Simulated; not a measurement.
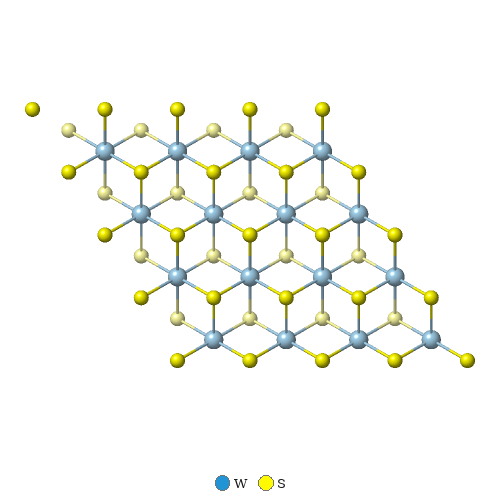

The system is C on a two-dimensional sheet of WS₂ of the 1T type (12 atoms of substrate and one adsorbate in a 2 × 2 cell); the picture shows it without the atoms that are moved over the map. C is moved over the surface cell; relaxed at each place: the height of the adsorbate's atoms; substrate rigid; the origin of the map has the adsorbate above S5. Places are given modulo a cell vector. The map is drawn in real space over the plane of the surface. Grid: 6 × 6 points; 10 points were computed and 26 follow by symmetry. Places are given in fractions of the 1 × 1 surface cell. All energies are given in eV relative to the lowest grid point. At some places the adsorbate sinks to or below the level of the top layer. The magnetic moment jumps between some neighbouring points. All numbers below come from DFT PBE+D3(BJ), scalar-relativistic, plane waves, PAW. Settings: cutoff 420 eV, k-mesh 6×6×1, gaussian smearing 0.1 eV, spin-polarised.

Range: position of C13 along the first surface vector from 0.000 to 0.833; position of C13 along the second surface vector from 0.000 to 0.833.

> What landscape does the calculation give?

The lowest grid point is at a threefold hollow over a second-layer W atom, (4/6, 2/6) of the cell vectors. The highest grid point, (1/6, 3/6) of the cell vectors [nearest 1 S at 1.78 Å], lies 1.72 eV above the lowest. At the lowest point the adsorbate has 3 S at 1.91 Å as nearest neighbours, at the highest 1 S at 1.78 Å. Its relaxed height above the top atom is 0.56 Å at the lowest and 1.10 Å at the highest point.

| second ↓, first → | 0/6 | 1/6 | 2/6 | 3/6 | 4/6 | 5/6 |
| --- | --- | --- | --- | --- | --- | --- |
| 5/6 | 0.98 | 1.25 | 1.72 | 1.72 | 1.25 | 0.98 |
| 4/6 | 1.18 | 1.72 | 1.13 | 1.72 | 1.18 | 1.01 |
| 3/6 | 1.05 | 1.72 | 1.72 | 1.05 | 0.69 | 0.69 |
| 2/6 | 1.18 | 1.25 | 1.18 | 0.69 | 0.00 | 0.69 |
| 1/6 | 0.98 | 0.98 | 1.01 | 0.69 | 0.69 | 1.01 |
| 0/6 | 0.91 | 0.98 | 1.18 | 1.05 | 1.18 | 0.98 |

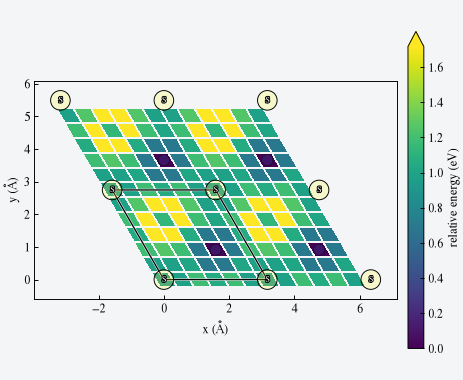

In the figure: one coloured cell a grid point, labelled circles for the atoms of the top layer and small ones for the second layer, the outline of one cell of the 2 × 2 shown, one colour for all values above the top of the scale.

Each point was launched as `dft run input.yaml --threads 4 --pin off --max-ram 12288MiB --backend cpu --events-out ev --progress --plain --runs-dir out`. Time for the 10 points that were run: 29 min on 4 threads of Arm Neoverse V2, with other jobs on the host.

PAW datasets: the set soft_1.
